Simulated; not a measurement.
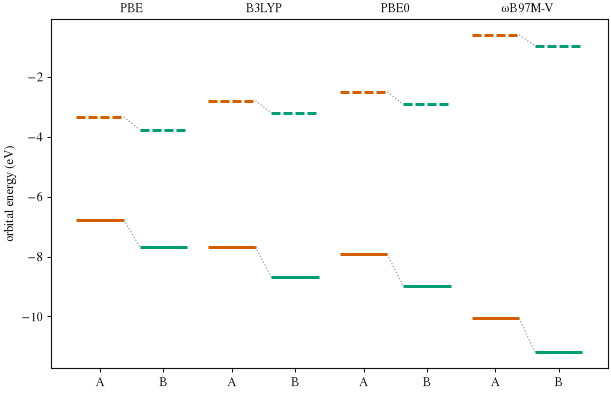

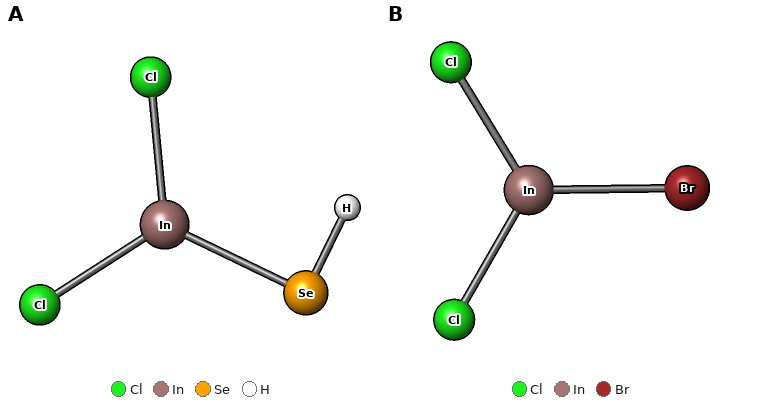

One change: A, InHSeCl₂ (SMILES [Cl][In]([Cl])[SeH]), becomes B, InBrCl₂ (SMILES [Cl][In]([Cl])[Br]). SeH on In is replaced by Br. HOMO (solid) and LUMO (dashed) computed in def2-TZVPP at PBE0-D4/def2-TZVP geometries, both minima by their frequencies, gas phase.

### What does the change do to HOMO and LUMO?

PBE: the HOMO falls by 0.89 eV, the LUMO falls by 0.43 eV, and the separation goes from 3.43 to 3.90 eV. B3LYP: the HOMO falls by 1.01 eV, the LUMO falls by 0.42 eV, and the separation goes from 4.88 to 5.47 eV. PBE0: the HOMO falls by 1.05 eV, the LUMO falls by 0.41 eV, and the separation goes from 5.41 to 6.06 eV. ωB97M-V: the HOMO falls by 1.13 eV, the LUMO falls by 0.36 eV, and the separation goes from 9.45 to 10.22 eV.

### Do the functionals agree on the effect?

They agree on the direction for both levels; the HOMO shift lies between −1.13 and −0.89 eV and the LUMO shift between −0.43 and −0.36 eV, while the separations themselves differ by up to 6.3 eV between functionals.

Caveats: core potentials past krypton; spin-orbit coupling is left out, and with In it can shift these values.
